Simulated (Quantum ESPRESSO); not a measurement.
**Na3TeBr (invented, antiperovskite type): deformation potentials from strained cells**

Aim: how do the band edges of Na3TeBr (invented, antiperovskite type) move and split under small strains? The cell was relaxed beforehand at this level; its volume lies 26.4 % under that of the starting entry.

Method: DFT PBE, scalar-relativistic, plane waves, GBRV ultrasoft pseudopotentials, in Quantum ESPRESSO 7.5.

### Step 1. Set-up

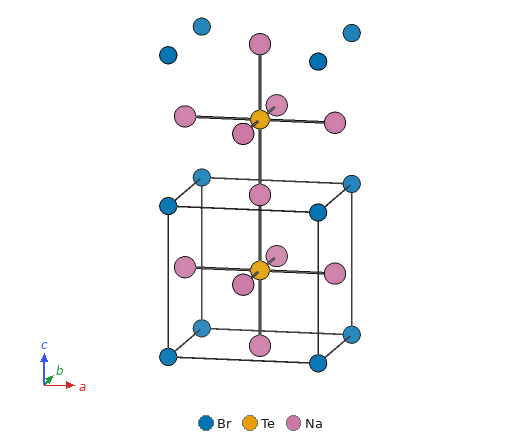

The starting structure, seen slightly off an axis (bromine blue, tellurium orange, sodium pink). 1×1×2 cells are drawn. Some periodic images of atoms are drawn too.

Structure file:

```cif
data_structure
_symmetry_space_group_name_H-M 'P 1'
_symmetry_Int_Tables_number 1
_cell_length_a 5.8335
_cell_length_b 5.8335
_cell_length_c 5.8335
_cell_angle_alpha 90.000
_cell_angle_beta 90.000
_cell_angle_gamma 90.000
_cell_volume 198.51
loop_
_atom_site_label
_atom_site_type_symbol
_atom_site_fract_x
_atom_site_fract_y
_atom_site_fract_z
_atom_site_occupancy
Br1 Br 0.00000 0.00000 0.00000 1
Te2 Te 0.50000 0.50000 0.50000 1
Na3 Na 0.50000 0.50000 0.00000 1
Na4 Na 0.50000 0.00000 0.50000 1
Na5 Na 0.00000 0.50000 0.50000 1
```

### Step 2. Ground state

The self-consistent density of the unstrained cell, on which its band runs build.

Input file scf.in:

```
 &control
    calculation='scf',
    prefix='x',
    outdir='./tmp',
    pseudo_dir='./pseudo',
    tprnfor=.true.,
    tstress=.true.,
 /
 &system
    ibrav=0,
    nat=5,
    ntyp=3,
    ecutwfc=45.0,
    ecutrho=270.0,
    occupations='fixed',
    nbnd=22,
 /
 &electrons
    conv_thr=1.0d-12,
    mixing_beta=0.7,
    electron_maxstep=100,
 /
ATOMIC_SPECIES
 Br     79.9040  Br.upf
 Te    127.6000  Te.upf
 Na     22.9898  Na.upf
CELL_PARAMETERS angstrom
     5.833507903    0.000000000    0.000000000
     0.000000000    5.833507903    0.000000000
     0.000000000    0.000000000    5.833507903
ATOMIC_POSITIONS crystal
 Br     0.000000000   0.000000000   0.000000000
 Te     0.500000000   0.500000000   0.500000000
 Na     0.500000000   0.500000000   0.000000000
 Na     0.500000000   0.000000000   0.500000000
 Na     0.000000000   0.500000000   0.500000000
K_POINTS automatic
 4 4 4 0 0 0
```

Launch:

```bash
$ OMP_NUM_THREADS=1 mpirun -n 4 pw.x -nk 4 -in scf.in > scf.out
```

Output:

```text
Program PWSCF v.7.5

     This program is part of the open-source Quantum ESPRESSO suite
     for quantum simulation of materials; please cite
         "P. Giannozzi et al., J. Phys.:Condens. Matter 21 395502 (2009);
         "P. Giannozzi et al., J. Phys.:Condens. Matter 29 465901 (2017);
         "P. Giannozzi et al., J. Chem. Phys. 152 154105 (2020);
     in publications or presentations arising from this work. More details at

     Message from routine setup:
[...]
Total force =     0.000000     Total SCF correction =     0.000000

     Computing stress (Cartesian axis) and pressure

          total   stress  (Ry/bohr**3)                   (kbar)     P=       -0.25
[...]
0.00000000  -0.00000169   0.00000000            0.00       -0.25        0.00
   0.00000000   0.00000000  -0.00000169            0.00        0.00       -0.25

     Writing all to output data dir ./tmp/x.save/ :
     XML data file, charge density, pseudopotentials, collected wavefunctions

   JOB DONE.
[key lines of the parts left out:]
!    total energy              =    -359.73660575 Ry
convergence has been achieved in  14 iterations
```

The job ended after 31 s (4 MPI ranks of Arm Neoverse N1, shared host; peak memory 0.19 GiB; 2.1 min of CPU time).

Numbers from this step:

```yaml
free_energy: -4894.4659 eV
energy_per_atom: -978.8932 eV
volume_per_atom: 39.70 Å³
pressure: -0.02500 GPa
gap_on_the_ground_state_mesh: 2.408 eV
```

At this level the gap is 2.41 eV on the k-mesh of the self-consistent run, which can miss the band edges.

### Step 3. Curvature at the band edges

The curvature is taken from levels at small steps around each extremum, in 13 directions and at two step lengths.

Input file bands.in:

```
 &control
  verbosity = 'high'
    calculation='bands',
    prefix='x',
    outdir='./tmp',
    pseudo_dir='./pseudo',
 /
 &system
  nbnd = 31
    ibrav=0,
    nat=5,
    ntyp=3,
    ecutwfc=45.0,
    ecutrho=270.0,
    occupations='fixed',
 /
 &electrons
  diago_full_acc = .true.
  diago_thr_init = 1.0d-9
    conv_thr=1.0d-12,
    mixing_beta=0.7,
    electron_maxstep=100,
 /
ATOMIC_SPECIES
 Br     79.9040  Br.upf
 Te    127.6000  Te.upf
 Na     22.9898  Na.upf
CELL_PARAMETERS angstrom
     5.833507903    0.000000000    0.000000000
     0.000000000    5.833507903    0.000000000
     0.000000000    0.000000000    5.833507903
ATOMIC_POSITIONS crystal
 Br     0.000000000   0.000000000   0.000000000
 Te     0.500000000   0.500000000   0.500000000
 Na     0.500000000   0.500000000   0.000000000
 Na     0.500000000   0.000000000   0.500000000
 Na     0.000000000   0.500000000   0.500000000
K_POINTS crystal
 106
   0.000000000  0.000000000  0.000000000 1
   0.007427453  0.000000000  0.000000000 1
   0.000000000  0.007427453  0.000000000 1
   0.000000000  0.000000000  0.007427453 1
   0.005252002  0.005252002  0.000000000 1
   0.005252002 -0.005252002  0.000000000 1
   0.005252002  0.000000000  0.005252002 1
   0.005252002  0.000000000 -0.005252002 1
      [... 98 more points cut here ...]
```

Launch:

```bash
$ OMP_NUM_THREADS=1 mpirun -n 4 pw.x -nk 4 -in bands.in > bands.out
```

Output:

```text
[banner, memory and clock lines left out]
Program PWSCF v.7.5

     Atomic positions and unit cell read from directory:
     ./tmp/x.save/

     Message from routine setup:
     using ibrav=0 with symmetry is DISCOURAGED, use correct ibrav instead

     G-vector sticks info

     bravais-lattice index     =            0
     lattice parameter (alat)  =      11.0237  a.u.
     unit-cell volume          =    1339.6334 (a.u.)^3
     number of atoms/cell      =            5
     number of atomic types    =            3
     number of electrons       =        40.00
[...]
7.0132   7.0145   7.9643   7.9653   7.9653   8.6095   8.6245

          k = 0.0000 0.0000 0.0074 (  6859 PWs)   bands (ev):

[...]
7.0132   7.0145   7.9643   7.9653   7.9653   8.6095   8.6245

     [... levels at further points cut ...]
          k = 0.0161-0.0161-0.0161 (  6862 PWs)   bands (ev):

[...]
-22.9971 -22.9563 -22.9562 -22.9562 -12.3576  -8.7994  -0.7752  -0.7752
    -0.7716  -0.0563  -0.0496  -0.0496   2.3697   4.4224   4.4224   7.0012
     7.0012   7.0135   7.9474   7.9659   7.9659   8.5607   8.5607

     XML data file, pseudopotentials, collected wavefunctions
```

Wall time 2 min (4 MPI ranks); peak memory 0.14 GiB.

This step gave:

| Quantity | Value |
| --- | --- |
| gap | 2.408 eV |
| least direct gap at the extrema | 2.408 eV |

Principal masses from central differences at 0.008 and 0.03 1/Å; none where several bands meet, where no mass tensor could be fitted or where the gap at the point is too small for a parabola; 0.04 and 0.08 1/Å away from Γ, extrapolated to zero step, since the plane-wave count jumps with k. Band extrema:

| band | point | k1 | k2 | k3 | valleys in the zone | degeneracy | E - E_VBM (eV) | direct gap there (eV) | m1 (m_e) | m2 (m_e) | m3 (m_e) | DOS mass of one valley (m_e) | conductivity mass (m_e) | non-parabolicity (1/eV) |
| --- | --- | --- | --- | --- | --- | --- | --- | --- | --- | --- | --- | --- | --- | --- |
| conduction | Γ | 0 | 0 | 0 | 1 | 1 | 2.408 | 2.408 | 0.318 | 0.318 | 0.318 | 0.318 | 0.318 | - |
| valence | Γ | 0 | 0 | 0 | 1 | 3 | 0 | 2.408 | - | - | - | - | - | - |

The refined gap is 2.408 eV, within a few meV of the value on the ground-state mesh. The valence top is threefold here, which spin–orbit coupling would split.

### Step 4. Ground state of the strained cell: uniform, +1 %

Uniform scaling of the cell gives the volume potentials and the stiffness against it.

The cell differs from the one that the last finished run ended in (a 5.834 → 5.892 Å, b 5.834 → 5.892 Å, c 5.834 → 5.892 Å).

scf.in: that of step 2 with these lines changed.

```diff
@@ -18,3 +18,3 @@
  &electrons
-    conv_thr=1.0d-12,
+    conv_thr=1.0d-10,
     mixing_beta=0.7,
@@ -27,5 +27,5 @@
 CELL_PARAMETERS angstrom
-     5.833507903    0.000000000    0.000000000
-     0.000000000    5.833507903    0.000000000
-     0.000000000    0.000000000    5.833507903
+     5.891842982    0.000000000    0.000000000
+     0.000000000    5.891842982    0.000000000
+     0.000000000    0.000000000    5.891842982
 ATOMIC_POSITIONS crystal
```

Launch:

```bash
$ OMP_NUM_THREADS=1 mpirun -n 4 pw.x -nk 4 -in scf.in > scf.out
```

Output:

```text
[banner, memory and clock lines left out]
Program PWSCF v.7.5

     Message from routine setup:
     using ibrav=0 with symmetry is DISCOURAGED, use correct ibrav instead

     G-vector sticks info

     bravais-lattice index     =            0
     lattice parameter (alat)  =      11.1340  a.u.
     unit-cell volume          =    1380.2257 (a.u.)^3
     number of atoms/cell      =            5
     number of atomic types    =            3
     number of electrons       =        40.00
[...]
atom    5 type  3   force =     0.00000000    0.00000000    0.00000000

     Total force =     0.000000     Total SCF correction =     0.000000

     Computing stress (Cartesian axis) and pressure

          total   stress  (Ry/bohr**3)                   (kbar)     P=       -3.82
[...]
0.00000000  -0.00002599   0.00000000            0.00       -3.82        0.00
   0.00000000   0.00000000  -0.00002599            0.00        0.00       -3.82

     XML data file, charge density, pseudopotentials, collected wavefunctions
[key lines of the parts left out:]
!    total energy              =    -359.73609547 Ry
convergence has been achieved in  11 iterations
```

Run time: 27 s. Hardware: 4 MPI ranks; peak memory 0.19 GiB; 1.8 min of CPU time.

The run ends at a pressure of -0.38 GPa.

### Step 5. Strained cell: uniform, +1 %

The levels at the band extrema in this cell.

Input file bands.in:

```
 &control
  verbosity = 'high'
    calculation='bands',
    prefix='x',
    outdir='./tmp',
    pseudo_dir='./pseudo',
 /
 &system
  nbnd = 29
    ibrav=0,
    nat=5,
    ntyp=3,
    ecutwfc=45.0,
    ecutrho=270.0,
    occupations='fixed',
 /
 &electrons
  diago_full_acc = .true.
  diago_thr_init = 1.0d-9
    conv_thr=1.0d-10,
    mixing_beta=0.7,
    electron_maxstep=100,
 /
ATOMIC_SPECIES
 Br     79.9040  Br.upf
 Te    127.6000  Te.upf
 Na     22.9898  Na.upf
CELL_PARAMETERS angstrom
     5.891842982    0.000000000    0.000000000
     0.000000000    5.891842982    0.000000000
     0.000000000    0.000000000    5.891842982
ATOMIC_POSITIONS crystal
 Br     0.000000000   0.000000000   0.000000000
 Te     0.500000000   0.500000000   0.500000000
 Na     0.500000000   0.500000000   0.000000000
 Na     0.500000000   0.000000000   0.500000000
 Na     0.000000000   0.500000000   0.500000000
K_POINTS crystal
 2
   0.000000000  0.000000000  0.000000000 1
   0.000000000  0.000000000  0.000000000 1
```

Launch:

```bash
$ OMP_NUM_THREADS=1 mpirun -n 4 pw.x -nk 4 -in bands.in > bands.out
```

Output:

```text
[banner, memory and clock lines left out]
Program PWSCF v.7.5

     Atomic positions and unit cell read from directory:
     ./tmp/x.save/

     Message from routine setup:
     using ibrav=0 with symmetry is DISCOURAGED, use correct ibrav instead

     Message from routine divide_et_impera:
     suboptimal parallelization: some nodes have no k-points

     G-vector sticks info

     bravais-lattice index     =            0
     lattice parameter (alat)  =      11.1340  a.u.
     unit-cell volume          =    1380.2257 (a.u.)^3
     number of atoms/cell      =            5
[...]
-51.2605 -51.2601 -51.2601 -23.1960 -23.1960 -23.1960 -23.1946 -23.1946
   -23.1946 -23.1496 -23.1496 -23.1496 -12.4562  -8.9117  -0.8710  -0.8710
    -0.8710  -0.1885  -0.1885  -0.1885   2.1838   4.2344   4.2344   6.8411
     6.8411   6.8411   7.6878   7.6878   7.6878

          k = 0.0000 0.0000 0.0000 (  7075 PWs)   bands (ev):

   -51.2605 -51.2601 -51.2601 -23.1960 -23.1960 -23.1960 -23.1946 -23.1946
   -23.1946 -23.1496 -23.1496 -23.1496 -12.4562  -8.9117  -0.8710  -0.8710
    -0.8710  -0.1885  -0.1885  -0.1885   2.1838   4.2344   4.2344   6.8411
     6.8411   6.8411   7.6878   7.6878   7.6878

     XML data file, pseudopotentials, collected wavefunctions
```

Wall time 4.8 s (4 MPI ranks); peak memory 0.15 GiB.

From the highest filled level of the list; bands 1 to 20 are filled. Levels at the listed points:

| k1 | k2 | k3 | band 18 (eV) | band 19 (eV) | band 20 (eV) | band 21 (eV) | band 22 (eV) | band 23 (eV) |
| --- | --- | --- | --- | --- | --- | --- | --- | --- |
| 0 | 0 | 0 | 0 | 0 | 0 | 2.372 | 4.423 | 4.423 |
| 0 | 0 | 0 | 0 | 0 | 0 | 2.372 | 4.423 | 4.423 |

### Step 6. Ground state of the strained cell: uniform, -1 %

The same strain reversed: the difference of the two runs gives the linear term.

The cell differs from the one that the last finished run ended in (a 5.892 → 5.775 Å, b 5.892 → 5.775 Å, c 5.892 → 5.775 Å).

scf.in: that of step 4 with these lines changed.

```diff
@@ -27,5 +27,5 @@
 CELL_PARAMETERS angstrom
-     5.891842982    0.000000000    0.000000000
-     0.000000000    5.891842982    0.000000000
-     0.000000000    0.000000000    5.891842982
+     5.775172824    0.000000000    0.000000000
+     0.000000000    5.775172824    0.000000000
+     0.000000000    0.000000000    5.775172824
 ATOMIC_POSITIONS crystal
```

Launch:

```bash
$ OMP_NUM_THREADS=1 mpirun -n 4 pw.x -nk 4 -in scf.in > scf.out
```

Output:

```text
[banner, memory and clock lines left out]
Program PWSCF v.7.5

     Message from routine setup:
     using ibrav=0 with symmetry is DISCOURAGED, use correct ibrav instead

     G-vector sticks info

     bravais-lattice index     =            0
     lattice parameter (alat)  =      10.9135  a.u.
     unit-cell volume          =    1299.8450 (a.u.)^3
     number of atoms/cell      =            5
     number of atomic types    =            3
     number of electrons       =        40.00
[...]
atom    5 type  3   force =     0.00000000    0.00000000    0.00000000

     Total force =     0.000000     Total SCF correction =     0.000000

     Computing stress (Cartesian axis) and pressure

          total   stress  (Ry/bohr**3)                   (kbar)     P=        3.85
[...]
0.00000000   0.00002616   0.00000000            0.00        3.85        0.00
   0.00000000   0.00000000   0.00002616            0.00        0.00        3.85

     XML data file, charge density, pseudopotentials, collected wavefunctions
[key lines of the parts left out:]
!    total energy              =    -359.73606711 Ry
convergence has been achieved in  12 iterations
```

It took 27 s on 4 MPI ranks; peak memory 0.18 GiB.

The run ends at a pressure of 0.39 GPa.

### Step 7. Strained cell: uniform, -1 %

bands.in: that of step 5 with these lines changed.

```diff
@@ -28,5 +28,5 @@
 CELL_PARAMETERS angstrom
-     5.891842982    0.000000000    0.000000000
-     0.000000000    5.891842982    0.000000000
-     0.000000000    0.000000000    5.891842982
+     5.775172824    0.000000000    0.000000000
+     0.000000000    5.775172824    0.000000000
+     0.000000000    0.000000000    5.775172824
 ATOMIC_POSITIONS crystal
```

Launch:

```bash
$ OMP_NUM_THREADS=1 mpirun -n 4 pw.x -nk 4 -in bands.in > bands.out
```

Output:

```text
[banner, memory and clock lines left out]
Program PWSCF v.7.5

     Atomic positions and unit cell read from directory:
     ./tmp/x.save/

     Message from routine setup:
     using ibrav=0 with symmetry is DISCOURAGED, use correct ibrav instead

     Message from routine divide_et_impera:
     suboptimal parallelization: some nodes have no k-points

     G-vector sticks info

     bravais-lattice index     =            0
     lattice parameter (alat)  =      10.9135  a.u.
     unit-cell volume          =    1299.8450 (a.u.)^3
     number of atoms/cell      =            5
[...]
-50.8600 -50.8595 -50.8595 -22.7961 -22.7961 -22.7961 -22.7940 -22.7940
   -22.7940 -22.7579 -22.7579 -22.7579 -12.2539  -8.6821  -0.6724  -0.6724
    -0.6724   0.0992   0.0992   0.0992   2.5421   4.6050   4.6050   7.1938
     7.1938   7.1938   8.2545   8.2545   8.2545

          k = 0.0000 0.0000 0.0000 (  6619 PWs)   bands (ev):

   -50.8600 -50.8595 -50.8595 -22.7961 -22.7961 -22.7961 -22.7940 -22.7940
   -22.7940 -22.7579 -22.7579 -22.7579 -12.2539  -8.6821  -0.6724  -0.6724
    -0.6724   0.0992   0.0992   0.0992   2.5421   4.6050   4.6050   7.1938
     7.1938   7.1938   8.2545   8.2545   8.2545

     XML data file, pseudopotentials, collected wavefunctions
```

It took 4.7 s on 4 MPI ranks; peak memory 0.14 GiB.

From the highest filled level of the list; bands 1 to 20 are filled. Levels at the listed points:

| k1 | k2 | k3 | band 18 (eV) | band 19 (eV) | band 20 (eV) | band 21 (eV) | band 22 (eV) | band 23 (eV) |
| --- | --- | --- | --- | --- | --- | --- | --- | --- |
| 0 | 0 | 0 | 0 | 0 | 0 | 2.443 | 4.506 | 4.506 |
| 0 | 0 | 0 | 0 | 0 | 0 | 2.443 | 4.506 | 4.506 |

### Step 8. Ground state of the strained cell: along z, +1 %

A stretch along z lowers the symmetry: it can split degenerate edges and shift valleys on the z axis against those on x and y.

The cell differs from the one that the last finished run ended in (a 5.775 → 5.834 Å, b 5.775 → 5.834 Å, c 5.775 → 5.892 Å).

scf.in: that of step 6 with these lines changed.

```diff
@@ -27,5 +27,5 @@
 CELL_PARAMETERS angstrom
-     5.775172824    0.000000000    0.000000000
-     0.000000000    5.775172824    0.000000000
-     0.000000000    0.000000000    5.775172824
+     5.833507903    0.000000000    0.000000000
+     0.000000000    5.833507903    0.000000000
+     0.000000000    0.000000000    5.891842982
 ATOMIC_POSITIONS crystal
```

Launch:

```bash
$ OMP_NUM_THREADS=1 mpirun -n 4 pw.x -nk 4 -in scf.in > scf.out
```

Output:

```text
[banner, memory and clock lines left out]
Program PWSCF v.7.5

     Message from routine setup:
     using ibrav=0 with symmetry is DISCOURAGED, use correct ibrav instead

     G-vector sticks info

     bravais-lattice index     =            0
     lattice parameter (alat)  =      11.0237  a.u.
     unit-cell volume          =    1353.0298 (a.u.)^3
     number of atoms/cell      =            5
     number of atomic types    =            3
     number of electrons       =        40.00
[...]
atom    5 type  3   force =     0.00000000    0.00000000    0.00000000

     Total force =     0.000000     Total SCF correction =     0.000000

     Computing stress (Cartesian axis) and pressure

          total   stress  (Ry/bohr**3)                   (kbar)     P=       -1.47
[...]
0.00000000  -0.00000327   0.00000000            0.00       -0.48        0.00
   0.00000000   0.00000000  -0.00002336            0.00        0.00       -3.44

     XML data file, charge density, pseudopotentials, collected wavefunctions
[key lines of the parts left out:]
!    total energy              =    -359.73645700 Ry
convergence has been achieved in  11 iterations
```

The job ended after 35 s (4 MPI ranks; peak memory 0.19 GiB).

The run ends at a pressure of -0.15 GPa.

### Step 9. Strained cell: along z, +1 %

bands.in: that of step 7 with these lines changed.

```diff
@@ -28,5 +28,5 @@
 CELL_PARAMETERS angstrom
-     5.775172824    0.000000000    0.000000000
-     0.000000000    5.775172824    0.000000000
-     0.000000000    0.000000000    5.775172824
+     5.833507903    0.000000000    0.000000000
+     0.000000000    5.833507903    0.000000000
+     0.000000000    0.000000000    5.891842982
 ATOMIC_POSITIONS crystal
```

Launch:

```bash
$ OMP_NUM_THREADS=1 mpirun -n 4 pw.x -nk 4 -in bands.in > bands.out
```

Output:

```text
[banner, memory and clock lines left out]
Program PWSCF v.7.5

     Atomic positions and unit cell read from directory:
     ./tmp/x.save/

     Message from routine setup:
     using ibrav=0 with symmetry is DISCOURAGED, use correct ibrav instead

     Message from routine divide_et_impera:
     suboptimal parallelization: some nodes have no k-points

     G-vector sticks info

     bravais-lattice index     =            0
     lattice parameter (alat)  =      11.0237  a.u.
     unit-cell volume          =    1353.0298 (a.u.)^3
     number of atoms/cell      =            5
[...]
-51.1513 -51.1179 -51.1175 -23.0858 -23.0858 -23.0547 -23.0537 -23.0537
   -23.0519 -23.0406 -23.0108 -23.0108 -12.3909  -8.8376  -0.8171  -0.8017
    -0.8017  -0.0966  -0.0966  -0.0946   2.2997   4.3244   4.3876   6.9432
     6.9432   6.9828   7.8488   7.8836   7.8836

          k = 0.0000 0.0000 0.0000 (  6915 PWs)   bands (ev):

   -51.1513 -51.1179 -51.1175 -23.0858 -23.0858 -23.0547 -23.0537 -23.0537
   -23.0519 -23.0406 -23.0108 -23.0108 -12.3909  -8.8376  -0.8171  -0.8017
    -0.8017  -0.0966  -0.0966  -0.0946   2.2997   4.3244   4.3876   6.9432
     6.9432   6.9828   7.8488   7.8836   7.8836

     XML data file, pseudopotentials, collected wavefunctions
```

Run time: 4.8 s. Hardware: 4 MPI ranks; peak memory 0.14 GiB; 19 s of CPU time.

From the highest filled level of the list; bands 1 to 20 are filled. Levels at the listed points:

| k1 | k2 | k3 | band 18 (eV) | band 19 (eV) | band 20 (eV) | band 21 (eV) | band 22 (eV) | band 23 (eV) |
| --- | --- | --- | --- | --- | --- | --- | --- | --- |
| 0 | 0 | 0 | -0.002 | -0.002 | 0 | 2.394 | 4.419 | 4.482 |
| 0 | 0 | 0 | -0.002 | -0.002 | 0 | 2.394 | 4.419 | 4.482 |

(Continued in part 2 of 2.)

[Launcher and loader lines and one remark on files are left out of these logs.]

[Logs are printed without paths, hosts, clocks, repeated set-up lines and the standing remarks that a program may print on its own settings, such as how far it seeks lower states.]

[Hosts, paths, dates, database ids (printed as entryN), source tags and the programs' standing remarks are cut or masked in the printed files.]
